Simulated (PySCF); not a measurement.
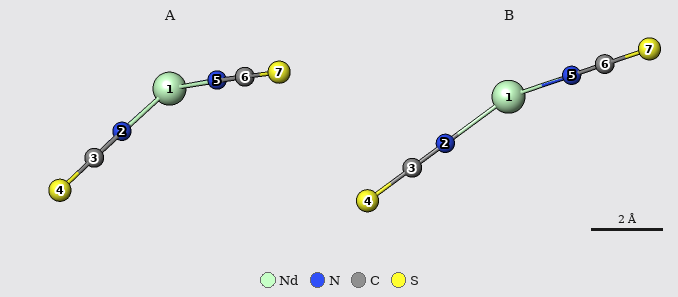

Two geometries of NdC2N2S2 (charge +2), drawn at one scale. One is the start of a relaxation, the other its converged end. Style: ball-and-stick. Shown from a free direction.

Theory: PySCF 2.14.0, RKS PBE0, Nd lcecp-2-SVP with ECP48, N def2-SVP, C def2-SVP, S def2-SVP; non-relativistic Hamiltonian with scalar-relativistic core potentials; density fitting. Settings: symmetry kept (C2v).

Q: Which of the two is the end point?

A: Structure A is the relaxed one. The energy falls by 45.8 kcal/mol in 14 geometry steps. The largest force component goes from 6.2 to 0.013 eV/Å. The largest moves after the best rigid fit, 1.13 Å, are those of S4 and S7. Largest moves by element: S 1.13 Å, C 0.69 Å, Nd 0.60 Å, N 0.58 Å. Near-neighbour distances that change, for instance: Nd1–N2 2.272 → 2.004 Å, Nd1–C3 3.462 → 3.251 Å, C3–S4 1.610 → 1.527 Å, N2–C3 1.190 → 1.249 Å. Among the angles between lasting bonds that change: N2–Nd1–N5 131.8° → 102.5°, Nd1–N5–C6 180.0° → 175.5°. The run took 75 s on 2 threads of AMD EPYC 9R45 96-Core Processor (Zen 5), on a shared host, peak memory 0.98 GiB.
